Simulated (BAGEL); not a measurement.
# A workflow on singlet Si2H3Cl

Wanted: the energy (singlet Si2H3Cl, HF/3-21G), then a single-point energy (triplet Si2H3Cl, CASSCF(4,4)/3-21G) of ClH3Si2. 

The results are computed with BAGEL 1.2.2.

5 further runs of the same task are left out: 4 that didn't finish, 1 set aside as unsound or not needed.

## 1. The system as given

Si2H3Cl has 6 atoms, charge 0, and is taken as a singlet. SMILES of the parent species: `[SiH3][Si]Cl`. Geometry: relaxed at GFN2-xTB. That shape belongs to the parent species and isn't relaxed for this state.

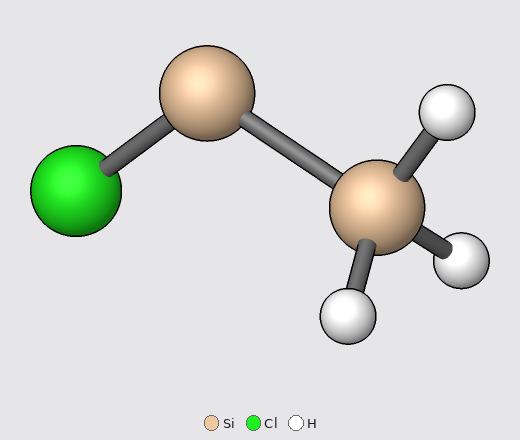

The structure, seen from a chosen angle (silicon light orange, chlorine green, hydrogen white).

## 2. A single-point energy at HF/3-21G (density fitting with svp-jkfit) (run 1)

input.json

```json
{ "bagel" : [

{
  "title" : "molecule",
  "basis" : "3-21g",
  "df_basis" : "svp-jkfit",
  "angstrom" : "true",
  "geometry" : [
    { "atom" : "Si", "xyz" : [   -0.516260,    0.402560,   -0.264740 ] },
    { "atom" : "Si", "xyz" : [    1.167530,   -0.170130,    1.165700 ] },
    { "atom" : "Cl", "xyz" : [    2.104480,   -1.995100,    0.807910 ] },
    { "atom" : "H", "xyz" : [   -0.142080,    0.561030,   -1.679180 ] },
    { "atom" : "H", "xyz" : [   -1.679700,   -0.498310,   -0.294360 ] },
    { "atom" : "H", "xyz" : [   -0.933970,    1.699940,    0.264670 ] }
  ]
},
{ "title" : "hf" },
{ "title" : "print", "file" : "orbitals.molden", "orbitals" : "true" }

]}
```

Launch:

```
BAGEL_NUM_THREADS=1 BAGEL input.json > input.out
```

The program printed:

```text
* using 1 threads per process

  ===============================================================
  ===============================================================

  *** Geometry ***

  { "atom" : "Si", "xyz" : [     -0.975590,      0.760728,     -0.500286 ] },
  { "atom" : "Si", "xyz" : [      2.206312,     -0.321499,      2.202854 ] },
  { "atom" : "Cl", "xyz" : [      3.976891,     -3.770193,      1.526729 ] },
  { "atom" : "H", "xyz" : [     -0.268492,      1.060193,     -3.173190 ] },
  { "atom" : "H", "xyz" : [     -3.174173,     -0.941669,     -0.556260 ] },
  { "atom" : "H", "xyz" : [     -1.764948,      3.212421,      0.500154 ] },

  Number of auxiliary basis functions:      438

  Since a DF basis is specified, we compute 2- and 3-index integrals:
    o Being stored without compression. Storage requirement is 0.007 GB

  Number of basis functions:       45
  Number of electrons      :       48

    * METHOD: MOLECULE                             0.13

  *** RHF ***

  === Nuclear Repulsion ===
   168.9231161192

      * DIIS with orbital gradients will be used.

  === RHF iteration (3-21g) ===
      0      -1033.75296036          0.00944869           0.03
      1      -1033.79371747          0.00399749           0.03
      2      -1033.80009501          0.00087562           0.03
      3      -1033.80076742          0.00021172           0.03
      4      -1033.80082936          0.00007831           0.03
      5      -1033.80083936          0.00001664           0.03
      6      -1033.80083972          0.00000538           0.03
      7      -1033.80083976          0.00000109           0.03
      8      -1033.80083976          0.00000028           0.03
      9      -1033.80083976          0.00000008           0.03
     10      -1033.80083976          0.00000002           0.03
     11      -1033.80083976          0.00000001           0.03
    * SCF iteration converged.

    * Permanent dipole moment:
           (    0.644409,    -0.577967,     0.272514) a.u.

    * METHOD: HF                                   0.42

    * METHOD: PRINT                                0.01

  ===============================================================
```

Wall time 0.68 s (1 thread of Arm Neoverse V1, shared host); peak memory 0.08 GiB.

## 3. The triplet: a single-point energy at CASSCF(4,4)/3-21G (density fitting with svp-jkfit, 4 states averaged) (run 2)

job.json

```json
{ "bagel": [

{
  "title": "molecule",
  "basis": "3-21g",
  "df_basis": "svp-jkfit",
  "angstrom": "true",
  "geometry": [
    { "atom": "Si", "xyz": [      -0.516260,       0.402560,      -0.264740 ] },
    { "atom": "Si", "xyz": [       1.167530,      -0.170130,       1.165700 ] },
    { "atom": "Cl", "xyz": [       2.104480,      -1.995100,       0.807910 ] },
    { "atom": "H", "xyz": [      -0.142080,       0.561030,      -1.679180 ] },
    { "atom": "H", "xyz": [      -1.679700,      -0.498310,      -0.294360 ] },
    { "atom": "H", "xyz": [      -0.933970,       1.699940,       0.264670 ] }
  ]
},

{ "title": "hf" },

{ "title": "casscf", "nstate": 4, "nact": 4, "nclosed": 22, "nspin": 2, "active": [21, 24, 25, 28], "maxiter": 200, "natocc": "true" },

{ "title": "print", "file": "orbitals.molden", "orbitals": "true" }

]}
```

Launch:

```
BAGEL_NUM_THREADS=1 BAGEL job.json > job.out
```

The program printed:

```text
* using 1 threads per process

  ===============================================================
  ===============================================================

  *** Geometry ***

  { "atom" : "Si", "xyz" : [     -0.975590,      0.760728,     -0.500286 ] },
  { "atom" : "Si", "xyz" : [      2.206312,     -0.321499,      2.202854 ] },
  { "atom" : "Cl", "xyz" : [      3.976891,     -3.770193,      1.526729 ] },
  { "atom" : "H", "xyz" : [     -0.268492,      1.060193,     -3.173190 ] },
  { "atom" : "H", "xyz" : [     -3.174173,     -0.941669,     -0.556260 ] },
  { "atom" : "H", "xyz" : [     -1.764948,      3.212421,      0.500154 ] },

  Number of auxiliary basis functions:      438

  Since a DF basis is specified, we compute 2- and 3-index integrals:
    o Being stored without compression. Storage requirement is 0.007 GB

  Number of basis functions:       45
  Number of electrons      :       48

    * METHOD: MOLECULE                             0.13

  *** RHF ***

  === Nuclear Repulsion ===
   168.9231161192

      * DIIS with orbital gradients will be used.

  === RHF iteration (3-21g) ===
      0      -1033.75296036          0.00944869           0.03
      1      -1033.79371747          0.00399749           0.03
      2      -1033.80009501          0.00087562           0.03
      3      -1033.80076742          0.00021172           0.03
      4      -1033.80082936          0.00007831           0.03
      5      -1033.80083936          0.00001664           0.03
      6      -1033.80083972          0.00000538           0.03
      7      -1033.80083976          0.00000109           0.03
      8      -1033.80083976          0.00000028           0.03
      9      -1033.80083976          0.00000008           0.03
     10      -1033.80083976          0.00000002           0.03
     11      -1033.80083976          0.00000001           0.03
    * SCF iteration converged.

    * Permanent dipole moment:
           (    0.644409,    -0.577967,     0.272514) a.u.

    * METHOD: HF                                   0.41

  ---------------------------
      CASSCF calculation
  ---------------------------

    ==== Active orbitals : =====
         Orbital 21
         Orbital 24
         Orbital 25
         Orbital 28
    ============================

    * nstate   :      4
    * nclosed  :     22
    * nact     :      4
    * nvirt    :     19
  === CASSCF iteration (3-21g) ===

    * Using the second-order algorithm

      0  0     -1033.78678053     8.08e-03      0.01
      0  1     -1033.52546954     0.00e+00      0.01
      0  2     -1033.49858573     0.00e+00      0.01
      0  3     -1033.45397922     0.00e+00      0.01

      1  0     -1033.78105740     1.39e-02      0.19
      1  1     -1033.54108241     0.00e+00      0.19
      1  2     -1033.48097031     0.00e+00      0.19
      1  3     -1033.44536093     0.00e+00      0.19

      2  0     -1033.79251871     4.07e-03      0.14
      2  1     -1033.55183734     0.00e+00      0.14
      2  2     -1033.49352979     0.00e+00      0.14
      2  3     -1033.46761805     0.00e+00      0.14

      3  0     -1033.79488570     7.77e-04      0.16
      3  1     -1033.54958597     0.00e+00      0.16
      3  2     -1033.49718109     0.00e+00      0.16
      3  3     -1033.47842756     0.00e+00      0.16

      4  0     -1033.79115714     1.65e-03      0.17
      4  1     -1033.56005287     0.00e+00      0.17
      4  2     -1033.50298301     0.00e+00      0.17
      4  3     -1033.49198526     0.00e+00      0.17

      5  0     -1033.78524811     1.95e-03      0.14
      5  1     -1033.58267742     0.00e+00      0.14
[... 109 lines of this table left out ...]
     27  1     -1033.65358887     0.00e+00      0.13
     27  2     -1033.60932083     0.00e+00      0.13
     27  3     -1033.58785103     0.00e+00      0.13

     28  0     -1033.79999081     1.44e-08      0.12
     28  1     -1033.65358892     0.00e+00      0.12
     28  2     -1033.60932066     0.00e+00      0.12
     28  3     -1033.58785113     0.00e+00      0.12

     29  0     -1033.79999081     5.53e-09      0.12
     29  1     -1033.65358894     0.00e+00      0.12
     29  2     -1033.60932060     0.00e+00      0.12
     29  3     -1033.58785118     0.00e+00      0.12

    * Second-order optimization converged. *

     guess   0:   closed 1...                 open .11.
     guess   1:   closed 1...                 open .1.1
     guess   2:   closed .1..                 open 1.1.
     guess   3:   closed 1...                 open ..11

  === FCI iteration ===

      0  0     -1033.79714722     1.12e-02      0.00
      0  1     -1033.64989701     9.35e-03      0.00
      0  2     -1033.60498259     1.05e-02      0.00
      0  3     -1033.57545488     1.34e-02      0.00

      1  0     -1033.79998970     1.81e-04      0.00
      1  1     -1033.65357006     6.23e-04      0.00
      1  2     -1033.60930286     4.88e-04      0.00
      1  3     -1033.58746978     2.88e-03      0.00

      2  0     -1033.79999081     4.63e-09      0.00
      2  1     -1033.65358881     4.07e-05      0.00
      2  2     -1033.60932060     3.73e-08      0.00
      2  3     -1033.58785118     1.65e-07      0.00

      3  0 *   -1033.79999081     1.00e-15      0.00
      3  1 *   -1033.65358894     2.21e-15      0.00
      3  2 *   -1033.60932060     1.07e-15      0.00
      3  3 *   -1033.58785118     1.05e-15      0.00

     * ci vector, state   0, <S^2> = 2.0000
       2aa.    -0.9936313478
       a2a.     0.0920867765
       .aa2     0.0535649388

     * ci vector, state   1, <S^2> = 2.0000
       2a.a    -0.9937906504
       a2.a     0.0619188332
       aa2.    -0.0568940902
       .a2a    -0.0525938115

     * ci vector, state   2, <S^2> = 2.0000
       a2a.    -0.9660036426
       2.aa    -0.2197537049
       2aa.    -0.0840704749
       a.a2    -0.0715879044
       .2aa     0.0618830071

     * ci vector, state   3, <S^2> = 2.0000
       2.aa     0.9449299596
       a2a.    -0.2221904554
       baaa     0.1455262392
       aaba    -0.1137141825
       .2aa    -0.1097010402
       aaab     0.0874235190
       abaa    -0.0556114624

    * METHOD: CASSCF                               4.09

    * METHOD: PRINT                                0.01

  ===============================================================
```

Run time: 4.8 s. Hardware: 1 thread of Arm Neoverse V1, shared host; peak memory 0.14 GiB.

The roots found:

```
excited state  energy (eV)
            1        3.984
            2        5.188
            3        5.773
```

## 4. What came out

```
                                                  quantity           value
                             run 1, HF/3-21G: total energy  -1033.80084 Eh
                            run 1, HF/3-21G: dipole moment          2.31 D
                              run 1, HF/3-21G: HOMO energy        -8.60 eV
                              run 1, HF/3-21G: LUMO energy        -0.56 eV
                            run 1, HF/3-21G: HOMO–LUMO gap         8.04 eV
                  triplet: energy of the lowest of 4 roots  -1033.79999 Eh
triplet: lowest excitation energy within this active space         3.98 eV
```

The orbitals (triplet) are averaged over several states, so each root lies above its own optimum (it can stand above Hartree-Fock), and forces and dipoles share that bias.
